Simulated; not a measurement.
# Be2GeP2: one candidate of a structure search, part 3 of 3

Aim: relax a trial structure of Be2GeP2 and see where it ends.

DFT PBE+D3(BJ), scalar-relativistic, plane waves, PAW. The steps go on from the part before.

**4. Final relaxation**

The end of the coarse run is the new start.

Input file input.yaml:

```yaml
crystal:
  lattice:
    - [3.5496123328, 2.9e-09, 0.0]
    - [-1.774806169, 3.0740544523, 0.0]
    - [0.0, 0.0, 33.79106336]
  atoms:
    - { symbol: Be, position: [0.3333333333, 0.6666666667, 0.2084700848] }
    - { symbol: Be, position: [0.6666666667, 0.3333333333, 0.2079950227] }
    - { symbol: Ge, position: [0.0, 0.0, 0.2331830125] }
    - { symbol: P, position: [0.0, 0.0, 0.3515325757] }
    - { symbol: P, position: [0.6666666667, 0.3333333333, 0.3167377002] }
  periodic: [true, true, false]
basis:
  ecutwfc: 420
kpoints:
  mp_grid: { grid: [12, 12, 1] }
hamiltonian:
  xc: pbe
  dispersion: d3bj
scf:
  occupations: { method: gaussian, width: 0.1 }
output:
  forces: true
  stress: true
  eigenvalues: true
  write_density: true
  write_potential: true
  elf: true
  volumetric_format: npy
relax:
  adjacent_minimum: "off"
  f_tol: 0.01
  max_steps: 80
  cell: { stress_2d_tol: 0.02 }
```

On the command line:

```console
$ dft run input.yaml --threads 1 --pin off --max-ram 2048MiB --backend cpu --events-out ev --progress --plain --runs-dir out
```

The program printed:

```text
Warning: RAYON_NUM_THREADS=1 ignored (pool sized by the plan → 1); use --threads N
Engine: dft, x86_64-unknown-linux-gnu
Pseudopotentials: kind: paw
Pseudopotential: Be, paw, valence charge 2, recommended cutoff 420 eV (normal), Be.paw
Pseudopotential: Ge, paw, valence charge 14, recommended cutoff 420 eV (normal), Ge.paw
Pseudopotential: P, paw, valence charge 5, recommended cutoff 420 eV (normal), P.paw
Functional definition: PBE
  parameter kappa = 0.804
  parameter beta = 0.06672455060314922
  exchange = pbe_x(kappa = kappa, mu = beta*pi^2/3)
  correlation = pbe_c(beta = beta)
Crystal: 5 atoms, lattice volume = 368.718 Å³
Basis set: ecut = 420 eV, 7127 PW (Γ), exchange–correlation on 48×48×480 points (8 copies of the dense FFT grid, shifted against one another)
Bands: 19, of which v1, the nominal top of the filled ones, is band 14 counted from 1 (13 counted from 0)
Symmetry: 6 space group operations
Space group: P3m1 (ITA 156), of the structure as read, at distance tolerance 7.2e-5 Å
k-points: 19 of 144 (time reversal used)
Non-local potential: Be, projectors of the file, l = 0: 2, l = 1: 2, l = 2: 1
Non-local potential: Ge, projectors of the file, l = 0: 2, l = 1: 2, l = 2: 3, l = 3: 1
Non-local potential: P, projectors of the file, l = 0: 2, l = 1: 2, l = 2: 2
PAW form: soft (Blöchl's): semilocal exchange-correlation on the pseudo side does not see the compensation charge
PAW one-centre angular grid: Be, 110 points (default); XC on 64 Gauss nodes
PAW one-centre angular grid: Ge, 590 points (default); XC on 64 Gauss nodes
PAW one-centre angular grid: P, 110 points (default); XC on 64 Gauss nodes
Initial density: superposition of atomic densities (neutral atoms: chi_scale 0, normalization atom), corrected by the library's trained network
Initial wavefunctions: pseudopotential atomic-orbital guess
Functional: x = pbe(κ = 0.804, μ = 0.2195149727645171), c = pbe(β = 0.06672455060314922)
SCF iter   1: F=—  HF=-5990.866079 eV  |F-HF|=—  |Δ(HF+E_count)|=         —  Δρ=3.32e-3  dr2=7.90e-1  ethr=1.77e-3  ⟨swp⟩=14.5  Hψ=3503  notcnv=0
preconditioner: auto → LDOS  [metal: Δε(μ)=0.051 eV  Ē_g=8.014 eV  σ=0.100 eV  W_gap=0.28  n_scr=18 (ndim 8)  ℏωp=8.2 eV  f_vac=0.732  D(μ)=0.96/eV (n_scr^D=6)  β→1.0]
SCF iter   2: F=—  HF=-5991.039215 eV  |F-HF|=—  |Δ(HF+E_count)|=   1.73e-1  Δρ=6.60e-3  dr2=2.08e0  ethr=1.77e-3  ⟨swp⟩=4.0  Hψ=846  notcnv=0  defer=14  recentre
SCF iter   3: F=—  HF=-5990.832626 eV  |F-HF|=—  |Δ(HF+E_count)|=   2.07e-1  Δρ=1.35e-3  dr2=1.11e-1  ethr=1.77e-3  ⟨swp⟩=3.2  Hψ=696  notcnv=0  defer=15
SCF iter   4: F=—  HF=-5990.821114 eV  |F-HF|=—  |Δ(HF+E_count)|=   1.15e-2  Δρ=5.53e-4  dr2=9.35e-3  ethr=3.96e-4  ⟨swp⟩=2.3  Hψ=547  notcnv=0  defer=16
SCF iter   5: F=—  HF=-5990.820319 eV  |F-HF|=—  |Δ(HF+E_count)|=   7.95e-4  Δρ=3.64e-4  dr2=3.15e-3  ethr=3.34e-5  ⟨swp⟩=2.2  Hψ=534  notcnv=0  defer=14
SCF iter   6: F=—  HF=-5990.820494 eV  |F-HF|=—  |Δ(HF+E_count)|=   1.75e-4  Δρ=1.65e-4  dr2=1.61e-3  ethr=1.13e-5  ⟨swp⟩=2.4  Hψ=511  notcnv=0  defer=11
SCF iter   7: F=—  HF=-5990.820367 eV  |F-HF|=—  |Δ(HF+E_count)|=   1.27e-4  Δρ=4.37e-5  dr2=2.57e-5  ethr=5.75e-6  ⟨swp⟩=1.7  Hψ=403  notcnv=0  defer=11
SCF iter   8: F=—  HF=-5990.820217 eV  |F-HF|=—  |Δ(HF+E_count)|=   1.50e-4  Δρ=2.95e-5  dr2=1.37e-5  ethr=9.19e-8  ⟨swp⟩=3.1  Hψ=669  notcnv=0  defer=11
SCF iter   9: F=—  HF=-5990.820216 eV  |F-HF|=—  |Δ(HF+E_count)|=   1.28e-6  Δρ=1.68e-5  dr2=1.86e-6  ethr=4.88e-8  ⟨swp⟩=2.3  Hψ=628  notcnv=0  defer=11
SCF iter  10: F=—  HF=-5990.820215 eV  |F-HF|=—  |Δ(HF+E_count)|=   4.45e-7  Δρ=8.89e-6  dr2=6.17e-7  ethr=6.63e-9  ⟨swp⟩=3.1  Hψ=738  notcnv=0  defer=11
SCF iter  11: F=—  HF=-5990.820215 eV  |F-HF|=—  |Δ(HF+E_count)|=   1.31e-7  Δρ=4.51e-6  dr2=2.17e-7  ethr=2.20e-9  ⟨swp⟩=2.3  Hψ=495  notcnv=0  defer=11
iter 12 did not close the SCF: its close was put off until two iterations running show no level that it waits for move by more than its bar (scf_convergence_deferred on its scf_iter line)
SCF iter  12: F=-5990.820215 eV  HF=-5990.820215 eV  |F-HF|=2.58e-9  |Δ(HF+E_count)|=   5.19e-8  Δρ=5.89e-7  dr2=3.16e-9  ethr=3.57e-10  ⟨swp⟩=20.5  Hψ=3755  notcnv=0
iter 13 did not close the SCF: its close was put off until two iterations running show no level that it waits for move by more than its bar (scf_convergence_deferred on its scf_iter line)
SCF iter  13: F=-5990.820215 eV  HF=-5990.820215 eV  |F-HF|=4.53e-10  |Δ(HF+E_count)|=  6.78e-10  Δρ=1.81e-7  dr2=2.87e-10  ethr=1.13e-11  ⟨swp⟩=8.6  Hψ=2567  notcnv=0
SCF iter  14: F=-5990.820215 eV  HF=-5990.820215 eV  |F-HF|=2.65e-10  |Δ(HF+E_count)|=  3.52e-10  Δρ=7.21e-8  dr2=1.02e-10  ethr=1.02e-12  ⟨swp⟩=7.6  Hψ=2422  notcnv=0
SCF 1 converged in 14 iterations: F = -5990.820215 eV  dr2 = 1.02e-10
relax step   1: F+E_penalty+E_count = -5990.82021521 eV  Δ(F+E_penalty+E_count) = +0.000e0 eV  max|allowed force component| = 2.250e-1 eV/Å  Δτ_max = 0.0000 Å  P = +0.243 N/m  Ω = 368.718 Å³  fix = [c, alpha, beta]  reactions: c +0.000 N/m  (14 SCF iters, dr2 threshold 1.00e-7 eV, accepted)
Crystal: 5 atoms, lattice volume = 370.242 Å³
Basis set: ecut = 420 eV, 7163 PW (Γ), exchange–correlation on 48×48×480 points (8 copies of the dense FFT grid, shifted against one another)
Initial density: handed on by an earlier stage of this run
Initial wavefunctions: those handed on with the density
iter 1 solved again at ethr=1.06e-5 eV; its pass at ethr=3.10e-3 eV (dr2=2.98e-3 eV) is discarded
SCF iter   1: F=—  HF=-5990.826430 eV  |F-HF|=—  |Δ(HF+E_count)|=         —  Δρ=4.87e-4  dr2=2.52e-3  ethr=1.06e-5  ⟨swp⟩=3.2  Hψ=2819  notcnv=0
preconditioner: auto → LDOS  [insulator: Δε(μ)=0.253 eV  Ē_g=7.995 eV  σ=0.100 eV  W_gap=0.87  n_scr=18 (ndim 8)  ℏωp=8.2 eV  f_vac=0.729  D(μ)=0.37/eV (n_scr^D=4)  ε∞_Penn≈2.0  β→1.0]
SCF iter   2: F=—  HF=-5990.827763 eV  |F-HF|=—  |Δ(HF+E_count)|=   1.33e-3  Δρ=5.48e-4  dr2=1.46e-2  ethr=9.00e-6  ⟨swp⟩=2.2  Hψ=520  notcnv=0  recentre
SCF iter   3: F=—  HF=-5990.826254 eV  |F-HF|=—  |Δ(HF+E_count)|=   1.51e-3  Δρ=2.50e-4  dr2=8.24e-4  ethr=9.00e-6  ⟨swp⟩=2.7  Hψ=580  notcnv=0
SCF iter   4: F=—  HF=-5990.826200 eV  |F-HF|=—  |Δ(HF+E_count)|=   5.44e-5  Δρ=8.28e-5  dr2=2.08e-4  ethr=2.94e-6  ⟨swp⟩=2.4  Hψ=489  notcnv=0
SCF iter   5: F=—  HF=-5990.826008 eV  |F-HF|=—  |Δ(HF+E_count)|=   1.92e-4  Δρ=2.15e-5  dr2=1.24e-6  ethr=7.44e-7  ⟨swp⟩=2.4  Hψ=467  notcnv=0
SCF iter   6: F=—  HF=-5990.826011 eV  |F-HF|=—  |Δ(HF+E_count)|=   2.61e-6  Δρ=1.42e-5  dr2=5.45e-7  ethr=1.79e-9  ⟨swp⟩=18.9  Hψ=4186  notcnv=0
SCF iter   7: F=-5990.826012 eV  HF=-5990.826012 eV  |F-HF|=2.34e-7  |Δ(HF+E_count)|=   7.91e-7  Δρ=6.49e-6  dr2=3.33e-7  ethr=1.79e-9  ⟨swp⟩=14.7  Hψ=3500  notcnv=0
SCF 2 converged in 7 iterations: F = -5990.826012 eV  dr2 = 3.33e-7
relax step   2: F+E_penalty+E_count = -5990.82601151 eV  Δ(F+E_penalty+E_count) = -5.796e-3 eV  max|allowed force component| = 1.543e-1 eV/Å  Δτ_max = 0.0154 Å  P = +0.080 N/m  Ω = 370.242 Å³  energy of the carried Pulay correction = -4.741e-5 eV  fix = [c, alpha, beta]  reactions: c +0.000 N/m  (7 SCF iters, dr2 threshold 5.00e-7 eV, accepted)
Crystal: 5 atoms, lattice volume = 373.504 Å³
Basis set: ecut = 420 eV, 7199 PW (Γ), exchange–correlation on 48×48×480 points (8 copies of the dense FFT grid, shifted against one another)
iter 1 solved again at ethr=1.69e-4 eV; its pass at ethr=3.10e-3 eV (dr2=4.72e-2 eV) is discarded
SCF iter   1: F=—  HF=-5990.831005 eV  |F-HF|=—  |Δ(HF+E_count)|=         —  Δρ=2.98e-3  dr2=4.97e-2  ethr=1.69e-4  ⟨swp⟩=2.1  Hψ=3064  notcnv=0
preconditioner: auto → LDOS  [insulator: Δε(μ)=0.220 eV  Ē_g=7.969 eV  σ=0.100 eV  W_gap=0.67  n_scr=18 (ndim 8)  ℏωp=8.2 eV  f_vac=0.724  D(μ)=0.23/eV (n_scr^D=2)  ε∞_Penn≈2.0  β→1.0]
SCF iter   2: F=—  HF=-5990.850802 eV  |F-HF|=—  |Δ(HF+E_count)|=   1.98e-2  Δρ=2.28e-3  dr2=1.88e-1  ethr=1.69e-4  ⟨swp⟩=3.7  Hψ=894  notcnv=0  recentre
SCF iter   3: F=—  HF=-5990.825853 eV  |F-HF|=—  |Δ(HF+E_count)|=   2.49e-2  Δρ=1.23e-3  dr2=1.49e-2  ethr=1.69e-4  ⟨swp⟩=2.4  Hψ=624  notcnv=0
SCF iter   4: F=—  HF=-5990.824574 eV  |F-HF|=—  |Δ(HF+E_count)|=   1.28e-3  Δρ=3.77e-4  dr2=3.76e-3  ethr=5.31e-5  ⟨swp⟩=2.7  Hψ=516  notcnv=0
SCF iter   5: F=—  HF=-5990.824086 eV  |F-HF|=—  |Δ(HF+E_count)|=   4.88e-4  Δρ=9.52e-5  dr2=2.79e-5  ethr=1.34e-5  ⟨swp⟩=2.3  Hψ=493  notcnv=0
SCF iter   6: F=—  HF=-5990.823935 eV  |F-HF|=—  |Δ(HF+E_count)|=   1.51e-4  Δρ=2.23e-5  dr2=2.49e-6  ethr=9.96e-8  ⟨swp⟩=3.5  Hψ=813  notcnv=0
SCF iter   7: F=-5990.823936 eV  HF=-5990.823936 eV  |F-HF|=5.01e-8  |Δ(HF+E_count)|=   6.55e-7  Δρ=7.56e-6  dr2=2.54e-7  ethr=1.79e-9  ⟨swp⟩=19.5  Hψ=4136  notcnv=0
SCF 3 converged in 7 iterations: F = -5990.823936 eV  dr2 = 2.54e-7
relax step   3: F+E_penalty+E_count = -5990.82393603 eV  Δ(F+E_penalty+E_count) = +2.075e-3 eV  max|allowed force component| = 6.392e-2 eV/Å  Δτ_max = 0.0922 Å  P = -0.225 N/m  Ω = 373.504 Å³  energy of the carried Pulay correction = -1.482e-4 eV  fix = [c, alpha, beta]  (7 SCF iters, dr2 threshold 5.00e-7 eV, rejected (line search))
[... 15 lines left out ...]
relax step   4: F+E_penalty+E_count = -5990.82932355 eV  Δ(F+E_penalty+E_count) = -3.312e-3 eV  max|allowed force component| = 1.920e-2 eV/Å  Δτ_max = 0.0324 Å  P = -0.123 N/m  Ω = 373.164 Å³  energy of the carried Pulay correction = -1.377e-4 eV  fix = [c, alpha, beta]  reactions: c -0.000 N/m  (11 SCF iters, accepted)
[... 12 lines left out ...]
relax step   5: F+E_penalty+E_count = -5990.82958576 eV  Δ(F+E_penalty+E_count) = -2.622e-4 eV  max|allowed force component| = 7.379e-2 eV/Å  Δτ_max = 0.0178 Å  P = +0.074 N/m  Ω = 371.844 Å³  energy of the carried Pulay correction = -9.699e-5 eV  fix = [c, alpha, beta]  reactions: c +0.000 N/m  (8 SCF iters, dr2 threshold 2.30e-8 eV, accepted)
[... 11 lines left out ...]
relax step   6: F+E_penalty+E_count = -5990.82983234 eV  Δ(F+E_penalty+E_count) = -2.466e-4 eV  max|allowed force component| = 5.536e-3 eV/Å  Δτ_max = 0.0082 Å  P = -0.008 N/m  Ω = 372.328 Å³  energy of the carried Pulay correction = -1.119e-4 eV  fix = [c, alpha, beta]  reactions: c -0.000 N/m  (6 SCF iters, dr2 threshold 3.40e-7 eV, accepted)
Initial wavefunctions: pseudopotential atomic-orbital guess (no wavefunctions were taken with the density)
iter 1 solved again at ethr=8.36e-7 eV; its pass at ethr=3.10e-3 eV (dr2=2.34e-4 eV) is discarded
SCF iter   1: F=—  HF=-5990.824745 eV  |F-HF|=—  |Δ(HF+E_count)|=         —  Δρ=1.35e-4  dr2=1.81e-6  ethr=8.36e-7  ⟨swp⟩=4.8  Hψ=4819  notcnv=0
preconditioner: auto → LDOS  [insulator: Δε(μ)=0.257 eV  Ē_g=8.003 eV  σ=0.100 eV  W_gap=0.67  n_scr=18 (ndim 8)  ℏωp=8.2 eV  f_vac=0.728  D(μ)=0.22/eV (n_scr^D=2)  ε∞_Penn≈2.0  β→1.0]
SCF iter   2: F=—  HF=-5990.829950 eV  |F-HF|=—  |Δ(HF+E_count)|=   5.21e-3  Δρ=3.88e-6  dr2=6.13e-7  ethr=6.47e-9  ⟨swp⟩=4.3  Hψ=920  notcnv=0
SCF iter   3: F=—  HF=-5990.829924 eV  |F-HF|=—  |Δ(HF+E_count)|=   2.59e-5  Δρ=5.16e-6  dr2=4.26e-7  ethr=2.19e-9  ⟨swp⟩=2.6  Hψ=506  notcnv=0
SCF iter   4: F=—  HF=-5990.829939 eV  |F-HF|=—  |Δ(HF+E_count)|=   1.49e-5  Δρ=4.42e-6  dr2=4.78e-7  ethr=1.52e-9  ⟨swp⟩=2.8  Hψ=546  notcnv=0
SCF iter   5: F=—  HF=-5990.829948 eV  |F-HF|=—  |Δ(HF+E_count)|=   8.88e-6  Δρ=1.00e-6  dr2=2.05e-8  ethr=1.52e-9  ⟨swp⟩=2.1  Hψ=417  notcnv=0
SCF iter   6: F=—  HF=-5990.829950 eV  |F-HF|=—  |Δ(HF+E_count)|=   1.79e-6  Δρ=1.36e-7  dr2=9.64e-11  ethr=7.31e-11  ⟨swp⟩=3.2  Hψ=571  notcnv=0
SCF iter   7: F=—  HF=-5990.829950 eV  |F-HF|=—  |Δ(HF+E_count)|=   1.12e-7  Δρ=6.32e-8  dr2=2.43e-11  ethr=1.00e-12  ⟨swp⟩=3.4  Hψ=777  notcnv=0
SCF iter   8: F=—  HF=-5990.829950 eV  |F-HF|=—  |Δ(HF+E_count)|=   1.45e-8  Δρ=2.42e-8  dr2=8.29e-12  ethr=1.00e-12  ⟨swp⟩=1.4  Hψ=379  notcnv=0
SCF iter   9: F=—  HF=-5990.829950 eV  |F-HF|=—  |Δ(HF+E_count)|=  1.60e-10  Δρ=1.78e-8  dr2=4.26e-12  ethr=1.00e-12  ⟨swp⟩=11.3  Hψ=2394  notcnv=0
SCF iter  10: F=-5990.829950 eV  HF=-5990.829950 eV  |F-HF|=2.87e-10  |Δ(HF+E_count)|=  3.82e-11  Δρ=5.55e-9  dr2=2.27e-13  ethr=1.00e-12  ⟨swp⟩=6.2  Hψ=1563  notcnv=0
SCF 7 converged in 10 iterations: F = -5990.829950 eV  dr2 = 2.27e-13
relax step   7: F+E_penalty+E_count = -5990.82994981 eV  Δ(F+E_penalty+E_count) = -1.175e-4 eV  max|allowed force component| = 5.614e-3 eV/Å  Δτ_max = 0.0000 Å  P = -0.006 N/m  Ω = 372.328 Å³  fix = [c, alpha, beta]  reactions: c -0.000 N/m  stress off target by 6.16e-3 N/m on what of the cell is left free  SCF on the basis re-selected at this cell (its energy is not comparable with the rows above)  (10 SCF iters)
basis re-selected at this cell: Δ(F+E_penalty+E_count) = -1.175e-4 eV, ΔP = +0.002 N/m vs the last step (what re-selecting the basis moved, of the pressure what is left beyond the Pulay correction that the steps carried, after the strain that the cell walked since its last selection, with what the two solves' SCF thresholds leave and, on support functions, any second-order correction that the steps lacked; it is no measure of the basis error at this ecutwfc). This SCF's stress stands 6.16e-3 N/m from its target on what of the cell is left free (relax.cell.stress_2d_tol is 2.00e-2 N/m) and its largest allowed force component is 5.61e-3 eV/Å (relax.f_tol is 1.00e-2 eV/Å): within both
SCF converged after 10 iterations
Free energy (F): -5990.829950 eV
Harris-Foulkes:  -5990.829950 eV  (|F-HF|=2.87e-10)
Internal energy: -5990.828825 eV  (E = F + TS)
E sigma→0 (E₀):  -5990.829388 eV
Entropy (-TS):   -0.001124 eV (-0.225 meV/atom)
Fermi energy:    -4.537751 eV
--- Per-component energies (eV) ---
  E_band       = -472.073384
  E_kinetic    = 288.491696
  E_local      = -43661.816922  (includes V_loc(G=0)·N_el)
  E_nonlocal   = 496.413751
  E_hartree    = 21479.573925
  E_xc         = -234.952845
  E_vxc        = -223.502849  (∫ρ·V_xc dr)
  E_paw        = -3277.598732  (= ΣΔE_a)
  E_vpaw       = -330.807224  (= ΣTr[D̂ρ^β])
  E_aug_tail   = 0.000334  (compensation charges beyond the density's cutoff)
  E_ewald      = 18920.156723
  E_disp       = -1.096756  (pairwise vdW)
  E_smearing   = -0.001124  (= −TS)
  E_closure    = -0.000000  (closes the sum)
  Σ components = -5990.829950   (vs F -5990.829950, Δ=0.00e0)
--- Forces (eV/Å), atoms counted from 1 ---
  atom   1  Be    -0.00000000     0.00000000     0.00222052
  atom   2  Be     0.00000000    -0.00000000    -0.00284862
  atom   3  Ge     0.00000000     0.00000000     0.00326727
  atom   4  P     -0.00000000     0.00000000     0.00297519
  atom   5  P      0.00000000    -0.00000000    -0.00561396
  max |Σ_I F_I| component: 4.08e-7 eV/Å
--- 2D stress c σ (N/m, compression-positive) ---
       -0.006165      -0.000000       0.000000
       -0.000000      -0.006165       0.000000
        0.000000       0.000000      -0.000000
  P = ½ c Tr σ = -0.0062 N/m
--- Band table (eV; the first three rows and the last of 19) ---
  k-point 0: bands = ["-28.7633", "-28.7532", "-28.7532", "-28.7422", "-28.7422", "-18.9017", "-15.9783", "-11.8464", "-8.4564", "-6.8089", "-6.8089", "-5.4569", "-4.3120", "-3.6955", "-3.6955", "-3.4184", "-3.4184", "-2.8471", "-2.8471"]
  k-point 1: bands = ["-28.7623", "-28.7530", "-28.7514", "-28.7427", "-28.7423", "-18.8117", "-15.8949", "-11.8341", "-8.4281", "-7.4602", "-6.9806", "-5.4457", "-5.0055", "-4.7354", "-3.7648", "-2.8920", "-2.6297", "-2.5386", "-2.1813"]
  k-point 2: bands = ["-28.7604", "-28.7518", "-28.7470", "-28.7440", "-28.7422", "-18.5442", "-15.6474", "-11.8789", "-8.8640", "-7.8688", "-7.3707", "-6.6314", "-5.7078", "-5.3774", "-3.8273", "-2.3254", "-2.1128", "-2.1048", "-1.4356"]
  k-point 18: bands = ["-28.7498", "-28.7497", "-28.7454", "-28.7352", "-28.7352", "-15.4014", "-15.3550", "-13.4531", "-10.6061", "-10.2075", "-10.0709", "-7.5800", "-7.5340", "-4.9589", "-3.8053", "-3.0581", "-2.6650", "-0.6806", "-0.5548"]
--- Relaxed structure (6 steps of the walk, 5 accepted, 1 SCFs on fresh bases) ---
  F+E_penalty+E_count = -5990.82994981 eV   max|allowed force component| = 5.614e-3 eV/Å   (the final SCF, on the basis selected at the relaxed cell)
  cell:  # Å, volume = 372.3277 Å³
    - [3.5669451798058502, 2.965521019573996e-9, 6.350096809619996e-88]
    - [-1.7834725924711419, 3.0890651381355583, 2.587388249618687e-87]
    - [6.045069223822754e-87, 3.1931583500946383e-86, 33.79106336]
  atoms:
    - { symbol: Be, position: [0.33333333333333326, 0.6666666666666666, 0.2094036785121187] }
    - { symbol: Be, position: [0.6666666666666666, 0.33333333333333326, 0.2086728422088675] }
    - { symbol: Ge, position: [-2.3884486194075813e-17, -1.472986801820846e-17, 0.23184164069993626] }
    - { symbol: P, position: [-2.368391319660165e-17, -1.480328282980811e-17, 0.35153824844555215] }
    - { symbol: P, position: [0.6666666666666666, 0.33333333333333326, 0.31646198603352516] }
```

Run time: 68 s. Hardware: 1 thread of Intel Xeon 6975P-C (Granite Rapids), shared host; peak memory 0.61 GiB.

The steps of the relaxation:

```
step  energy from step 1 (eV/cell)  largest force component (eV/Å)  area (Å²)
   1                        0.0000                          0.2250     10.912
   2                       -0.0058                          0.1543     10.957
   3                       -0.0037                          0.0639     11.053
   4                       -0.0091                          0.0192     11.043
   5                       -0.0094                          0.0738     11.004
   6                       -0.0096                          0.0055     11.019
   7                       -0.0097                          0.0056     11.019
```

Step 1 is the start. The plane-wave basis is chosen anew at step 7, where the geometry repeats and the energy can jump. Not accepted: step 3.

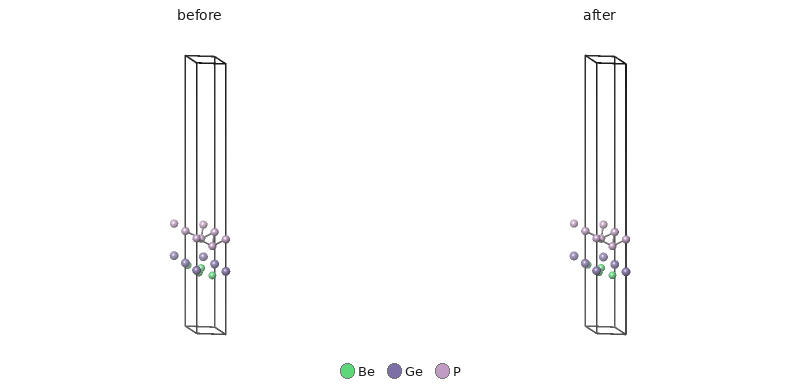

The sheet before (left) and after (right) the relaxation, at one scale.

```
                                               before          after
                                 a (Å)          3.550          3.567
                                 b (Å)          3.550          3.567
                                 γ (°)          120.0          120.0
                        area (Å²/atom)           2.18           2.20
thickness between outermost nuclei (Å)           4.85           4.83
                 shortest distance (Å)          2.049          2.060
                           layer group  p3m1 (No. 69)  p3m1 (No. 69)
```

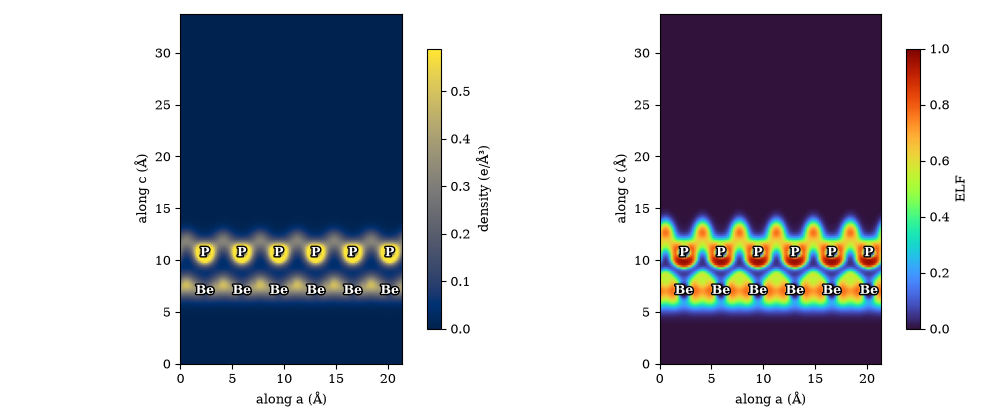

Density (left) and ELF (right) in a lattice plane of the grid's cell (edges 3.57 and 33.79 Å, at 0.333 of the third edge), which holds Be and P. Only atoms in the plane are labelled; the density scale stops at 0.59 e/Å³. Both are smooth fields of the valence electrons: close to the nuclei they are not physical.

The highest ELF values outside the cores: 0.98 beside P, off the lines to its neighbours, 0.7 Å from P; 0.87 in the shell around P, 0.8 Å from P; 0.87 on the P–P line, 0.9 Å from P.

**5. Results**

What follows sums up all 3 parts. Changes of volume or cell count from the first structure of part 1.

| quantity | value |
| --- | --- |
| symmetry at the end (tolerance 0.05 Å) | layer group p3m1 (No. 69) |
| relaxed cell | a = 3.567 Å, b = 3.567 Å, γ = 120.0° |
| area | 2.20 Å²/atom |
| thickness between outermost nuclei | 4.83 Å |
| energy over the elements, black P | +0.56 eV/atom |
| gap on the mesh | none (metal) |

**Reading.** The layer group p3m1 (No. 69) is kept, and the area per atom grows by 4.7 % from the first guess. With a positive formation energy it can't be a ground state. No finished test with a distortion of lower symmetry is shown, so the end may be a saddle point.
